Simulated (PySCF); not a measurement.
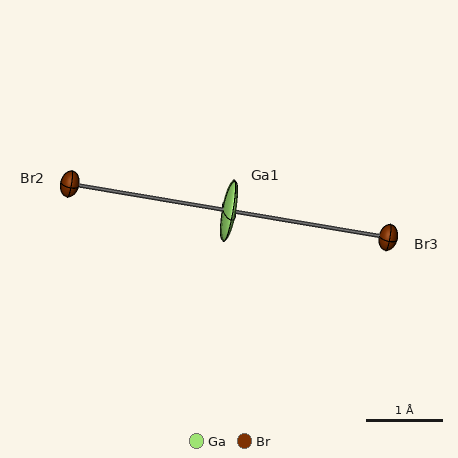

Displacement ellipsoids at the 50 % level, enlarged 2 times, from the internal vibrations of the free molecule (harmonic, no overall translation or rotation; no half-axis is drawn under 0.075 Å). The species has charge +1 and is a spin singlet. Vibrations computed with RKS-based PBE0, Ga def2-TZVP, Br def2-TZVP; non-relativistic; density fitting (PySCF 2.14.0). Temperature: 600 K.

**Which atom has the largest mean-square displacement?**

Ga1, with U_eq = 0.0121 Å².

List U_eq and the three principal root-mean-square amplitudes for each kind of atom.

| atom | U_eq (Å²) | rms amplitudes (Å) |
| --- | --- | --- |
| Ga1 | 0.0121 | 0.027, 0.133, 0.133 |
| Br2, Br3 | 0.0028 | 0.039, 0.058, 0.058 |

Run time: the PySCF run behind this (3 atoms in its input) needed 49 s of wall time on 4 threads of Arm Neoverse N1. The host was shared with other jobs.
